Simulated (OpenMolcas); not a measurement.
**Energy and gradient calculation of CH₄AlO₂ (part 1 of 2)**

The run: energy and gradient calculation of CH₄AlO₂, multiplicity 2. Method and program: HF/STO-3G, UHF (OpenMolcas 26.06).

The geometry comes from this level: PBE0-D4/def2-TZVP.

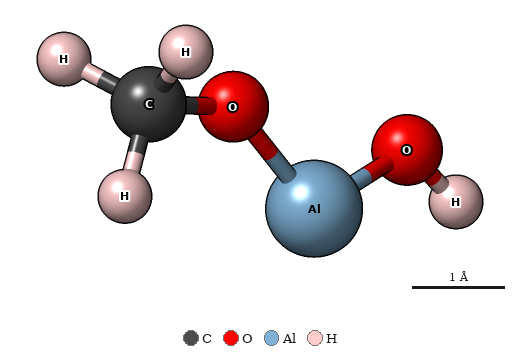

Fig. 1: The input geometry (ball-and-stick view, seen at a tilt). Sticks mark near contacts.

### Input
```
* CH4AlO2 Hartree-Fock

&GATEWAY
 BasLib = $CurrDir
 BasisSet
 C.STO-3G....
 C1 0.292700 1.365900 -0.669900 angstrom
 End of Basis
 BasisSet
 O.STO-3G....
 O2 -0.035800 0.282500 0.144300 angstrom
 O4 -0.601900 -2.191900 1.497900 angstrom
 End of Basis
 BasisSet
 Al.STO-3G....
 Al3 -0.062600 -1.399600 0.093000 angstrom
 End of Basis
 BasisSet
 H.STO-3G....
 H5 0.661200 1.058300 -1.655900 angstrom
 H6 -0.585400 2.002400 -0.820800 angstrom
 H7 1.070000 1.971500 -0.192500 angstrom
 H8 -0.646300 -3.146000 1.548200 angstrom
 End of Basis

&SEWARD

&SCF
 UHF
 Spin = 2
 Thresholds = 1e-10 1e-07 1e-07 1e-05
 PrOrbitals = 1 2

&ALASKA
```

Run as:
```bash
export MOLCAS_MEM=1860
pymolcas job.inp > job.log
```

### Log
```
--- Start Module: gateway ---

                                              &GATEWAY

                       available to each process: 1.9 GB of memory, 1 thread

 Basis Set     1 Label: C.STO-3G....
 Basis set is read from library:.
 basistype.tbl is not found

 Basis Set     2 Label: O.STO-3G....
 Basis set is read from library:.
 basistype.tbl is not found

 Basis Set     3 Label: AL.STO-3G....
 Basis set is read from library:.
 basistype.tbl is not found

 Basis Set     4 Label: H.STO-3G....
 Basis set is read from library:.
 basistype.tbl is not found

++    Symmetry information:
      ---------------------

                    Character Table for C1

                             E
                    a        1  x, y, xy, Rz, z, xz, Ry, yz, Rx, I
--

++    Basis set information:
      ----------------------

      Basis set label: C.STO-3G.........

      Electronic valence basis set:
      ------------------
      Associated Effective Charge   6.000000 au
      Associated Actual Charge      6.000000 au
      Nuclear Model: Point charge

      Shell  nPrim  nBasis  Cartesian Spherical Contaminant
         s       6       2        X
         p       3       1        X

      Basis set label: O.STO-3G.........

      Electronic valence basis set:
      ------------------
      Associated Effective Charge   8.000000 au
      Associated Actual Charge      8.000000 au
      Nuclear Model: Point charge

      Shell  nPrim  nBasis  Cartesian Spherical Contaminant
         s       6       2        X
         p       3       1        X

      Basis set label: AL.STO-3G.........

      Electronic valence basis set:
      ------------------
      Associated Effective Charge  13.000000 au
      Associated Actual Charge     13.000000 au
      Nuclear Model: Point charge

      Shell  nPrim  nBasis  Cartesian Spherical Contaminant
         s       9       3        X
         p       6       2        X

      Basis set label: H.STO-3G.........

      Electronic valence basis set:
      ------------------
      Associated Effective Charge   1.000000 au
      Associated Actual Charge      1.000000 au
      Nuclear Model: Point charge

      Shell  nPrim  nBasis  Cartesian Spherical Contaminant
         s       3       1        X
--

++    Molecular structure info:
      -------------------------

                    ************************************************
                    **** Cartesian Coordinates / bohr, angstrom ****
                    ************************************************

     Center  Label                x              y              z                     x              y              z
        1      C1               0.553123       2.581177      -1.265928              0.292700       1.365900      -0.669900
        2      O2              -0.067652       0.533848       0.272687             -0.035800       0.282500       0.144300
        3      O4              -1.137426      -4.142091       2.830621             -0.601900      -2.191900       1.497900
        4      AL3             -0.118297      -2.644861       0.175745             -0.062600      -1.399600       0.093000
        5      H5               1.249487       1.999897      -3.129197              0.661200       1.058300      -1.655900
        6      H6              -1.106246       3.783988      -1.551087             -0.585400       2.002400      -0.820800
        7      H7               2.022007       3.725595      -0.363772              1.070000       1.971500      -0.192500
        8      H8              -1.221330      -5.945078       2.925674             -0.646300      -3.146000       1.548200

                    ***************************************
                    *    InterNuclear Distances / bohr    *
                    ***************************************

               1 C1            2 O2            3 O4            4 AL3           5 H5            6 H6
    1 C1       0.000000
    2 O2       2.635195        0.000000
    3 O4       8.052452        5.436160        0.000000
    4 AL3      5.462663        3.180589        3.213828        0.000000
    5 H5       2.072338        3.931536        8.884864        5.862359        0.000000
    6 H6       2.069196        3.868881        9.056658        6.729642        3.350058        0.000000
    7 H7       2.069105        3.867688        9.060168        6.742009        3.349985        3.346504
    8 H8       9.665156        7.095477        1.807440        4.435113       10.290240       10.710246

               7 H7            8 H8
    7 H7       0.000000
    8 H8      10.717351        0.000000

                    *******************************************
                    *    InterNuclear Distances / angstrom    *
                    *******************************************

               1 C1            2 O2            3 O4            4 AL3           5 H5            6 H6
    1 C1       0.000000
    2 O2       1.394485        0.000000
    3 O4       4.261174        2.876692        0.000000
    4 AL3      2.890717        1.683095        1.700685        0.000000
    5 H5       1.096634        2.080479        4.701667        3.102227        0.000000
    6 H6       1.094972        2.047324        4.792577        3.561173        1.772774        0.000000
    7 H7       1.094923        2.046692        4.794434        3.567718        1.772736        1.770894
    8 H8       5.114580        3.754765        0.956456        2.346961        5.445361        5.667618

               7 H7            8 H8
    7 H7       0.000000
    8 H8       5.671378        0.000000

                    **************************************
                    *    Valence Bond Angles / degree    *
                    **************************************
                          Atom centers                 Phi
                      2 O2       1 C1       5 H5       112.72
                      2 O2       1 C1       6 H6       110.07
                      2 O2       1 C1       7 H7       110.02
                      5 H5       1 C1       6 H6       107.98
                      5 H5       1 C1       7 H7       107.98
                      6 H6       1 C1       7 H7       107.93
--

            Nuclear Potential Energy            149.18141852 au

--- Stop Module: gateway /rc=_RC_ALL_IS_WELL_ ---

--- Start Module: seward ---

                                              &SEWARD

                       available to each process: 1.9 GB of memory, 1 thread

               SEWARD will generate:
                  Multipole Moment integrals up to order  2
                  Kinetic Energy integrals
                  Nuclear Attraction integrals (point charge)
                  One-Electron Hamiltonian integrals
                  Velocity integrals
                  Orbital angular momentum around ( -0.1984  -1.2601   0.4940 )
                  Velocity quadrupole around ( -0.1984  -1.2601   0.4940 )
                  Two-Electron Repulsion integrals

                   Integrals are discarded if absolute value <: 1.00E-14
                   Integral cutoff threshold is set to       <: 1.00E-16

            Nuclear Potential Energy            149.18141852 au

      Basis set specifications :
      Symmetry species         a
      Basis functions           28

--- Stop Module: seward /rc=_RC_ALL_IS_WELL_ ---
--- Module seward spent 1 second ---

--- Start Module: scf ---

                                                &SCF

                       available to each process: 1.9 GB of memory, 1 thread

++    Input section:
      --------------

      Header of the integral files:

      Cartesian coordinates in angstrom:
      -----------------------------------------------------
      No.  Label        X            Y            Z
      -----------------------------------------------------
       1   C1         0.29270000   1.36590000  -0.66990000
       2   O2        -0.03580000   0.28250000   0.14430000
       3   O4        -0.60190000  -2.19190000   1.49790000
       4   AL3       -0.06260000  -1.39960000   0.09300000
       5   H5         0.66120000   1.05830000  -1.65590000
       6   H6        -0.58540000   2.00240000  -0.82080000
       7   H7         1.07000000   1.97150000  -0.19250000
       8   H8        -0.64630000  -3.14600000   1.54820000
      -----------------------------------------------------
      Nuclear repulsion energy =  149.18141852
--

++    Orbital specifications:
      -----------------------

      Symmetry species               1
                                     a
      Frozen orbitals                0
      Occupied orbitals alpha       20
      Occupied orbitals beta        19
      Secondary orbitals alpha       8
      Secondary orbitals beta        9
      Deleted orbitals               0
      Total number of orbitals      28
      Number of basis functions     28
--

      Molecular charge                           0.000

++    Optimization specifications:
      ----------------------------

      SCF Algorithm: Conventional USCF
      D(i)-D(i-1) density differences are used
      Number of density matrices in core                 5
      Maximum number of NDDO SCF iterations            400
      Maximum number of HF SCF iterations              400
      Threshold for SCF energy change             1.00E-10
      Threshold for density matrix                1.00E-07
      Threshold for Fock matrix                   1.00E-07
      Threshold for linear dependence             1.00E-09
      Threshold at which DIIS is turned on        1.50E-01
      Maximum depth in the DIIS procedure                5
      Maximum depth in the BFGS Hessian update          30
      Threshold at which QNR/C2DIIS is turned on  7.50E-02
      Threshold for Norm(delta) (QNR/C2DIIS)      1.00E-05
      All orbitals punched on: UHFORB
--

      Input vectors read from INPORB
      Orbital file label: *Guess orbitals

++ Convergence information
                               UHF SCF        iterations: Energy and convergence statistics

Iter     Tot. SCF        One-elec.       Two-elec.     Energy      Max Dij or  Max Fij      DNorm      TNorm      AccCon     Time
         Energy          Energy          Energy        Change      Delta Norm                                                in Sec.
   1  -425.939669112  -896.974846896   321.853759259   0.00E+00    5.63E-01*   1.99E-01*    9.25E+00   8.85E+01   None         0.
   2  -426.379294385  -892.438811533   316.878098624  -4.40E-01*   1.70E-01*   7.31E-02*    3.04E+00   8.80E+01   EDIIS        0.
   3  -426.423112587  -893.587194721   317.982663609  -4.38E-02*   7.58E-02*   2.74E-02*    7.97E-01   8.81E+01   EDIIS        0.
   4  -426.428189248  -893.197310625   317.587702853  -5.08E-03*   2.93E-02*   6.23E-03*    3.12E-01   8.81E+01   c2DIIS       0.
   5  -426.428815972  -893.282075454   317.671840958  -6.27E-04*   1.93E-02*   5.08E-03*    9.42E-02   8.81E+01   QNRc2DIIS    0.
   6  -426.428921767  -893.268676094   317.658335803  -1.06E-04*   1.81E-02*   2.30E-03*    4.38E-02   8.81E+01   QNRc2DIIS    0.
   7  -426.428952842  -893.270300706   317.659929340  -3.11E-05*   1.58E-03*   1.93E-04*    3.95E-02   8.81E+01   QNRc2DIIS    0.
   8  -426.428953779  -893.268610735   317.658238432  -9.37E-07*   2.00E-03*   1.18E-04*    3.10E-03   8.81E+01   QNRc2DIIS    0.
   9  -426.428954211  -893.269077991   317.658705256  -4.32E-07*   2.25E-04*   2.61E-05*    3.84E-03   8.81E+01   QNRc2DIIS    0.
  10  -426.428954223  -893.269139676   317.658766928  -1.24E-08*   2.91E-04*   2.05E-05*    4.03E-04   8.81E+01   QNRc2DIIS    0.
  11  -426.428954232  -893.269105932   317.658733176  -8.65E-09*   2.78E-05*   3.48E-06*    5.07E-04   8.81E+01   QNRc2DIIS    0.
  12  -426.428954232  -893.269111232   317.658738476  -2.16E-10*   2.19E-05*   1.76E-06*    5.26E-05   8.81E+01   QNRc2DIIS    0.
  13  -426.428954232  -893.269115507   317.658742751  -7.99E-11    4.92E-06    6.10E-07*    4.33E-05   8.81E+01   QNRc2DIIS    0.
  14  -426.428954232  -893.269116602   317.658743846  -3.98E-12    2.67E-06    2.20E-07*    8.96E-06   8.81E+01   QNRc2DIIS    0.
  15  -426.428954232  -893.269116229   317.658743473  -9.09E-13    8.12E-07    7.16E-08     4.60E-06   8.81E+01   QNRc2DIIS    0.

       Convergence after  15 Iterations
--

 *****************************************************************************************************************************
 *                                             SCF/KS-DFT Program, Final results                                             *
 *                                                       Final Results                                                       *
 *****************************************************************************************************************************

::    Total SCF energy                               -426.4289542319
      One-electron energy                            -893.2691162293
      Two-electron energy                             317.6587434729
      Nuclear repulsion energy                        149.1814185245
      Kinetic energy (interpolated)                   422.5042848082
      Virial theorem                                    1.0092890642
      Total spin, S(S+1)                                0.7587907368
      Total spin, S                                     0.5043857510
      Max non-diagonal density matrix element           0.0000005010
      Max non-diagonal Fock matrix element              0.0000000840

      All orbitals with orbital energies smaller than  E(LUMO)+0.5 are printed

++    Molecular orbitals:
      -------------------

      Title: UHF orbitals (alpha)

      Molecular orbitals for symmetry species 1: a

      Basis set list:
        1 C1     1s                 11 O4     1s                 21 AL3    2py
        2 C1     1s                 12 O4     1s                 22 AL3    2py
        3 C1     2px                13 O4     2px                23 AL3    2pz
        4 C1     2py                14 O4     2py                24 AL3    2pz
        5 C1     2pz                15 O4     2pz                25 H5     1s
        6 O2     1s                 16 AL3    1s                 26 H6     1s
        7 O2     1s                 17 AL3    1s                 27 H7     1s
        8 O2     2px                18 AL3    1s                 28 H8     1s
        9 O2     2py                19 AL3    2px
       10 O2     2pz                20 AL3    2px

  Index Energy  Occupation Coefficients ...

    1  -57.7367    1.0000         16 AL3    1s     ( 0.994),

    2  -20.1020    1.0000         11 O4     1s     ( 0.994),

    3  -20.1006    1.0000          6 O2     1s     ( 0.994),

    4  -11.0622    1.0000          1 C1     1s     ( 0.992),

    5   -4.6873    1.0000         17 AL3    1s     ( 1.031),

    6   -2.9172    1.0000         21 AL3    2py    ( 0.493),    23 AL3    2pz    ( 0.783),

    7   -2.9061    1.0000         19 AL3    2px    ( 0.905),

    8   -2.9045    1.0000         21 AL3    2py    ( 0.827),    23 AL3    2pz    (-0.454),

    9   -1.1963    1.0000          7 O2     1s     ( 0.791),

   10   -1.1736    1.0000         12 O4     1s     ( 0.850),

   11   -0.8391    1.0000          2 C1     1s     ( 0.575),     7 O2     1s     (-0.387),

   12   -0.5593    1.0000          5 C1     2pz    ( 0.418),     9 O2     2py    ( 0.358),    18 AL3    1s     (-0.294),    25 H5     1s     (-0.381),

   13   -0.5404    1.0000          3 C1     2px    ( 0.516),     8 O2     2px    ( 0.290),    26 H6     1s     (-0.372),    27 H7     1s     ( 0.366),
```

Timing: the OpenMolcas run behind this (8 atoms in its input) took 4.2 s of wall time on one thread of AMD EPYC 7R43 (Zen 3). The host was shared, so the time is rough.
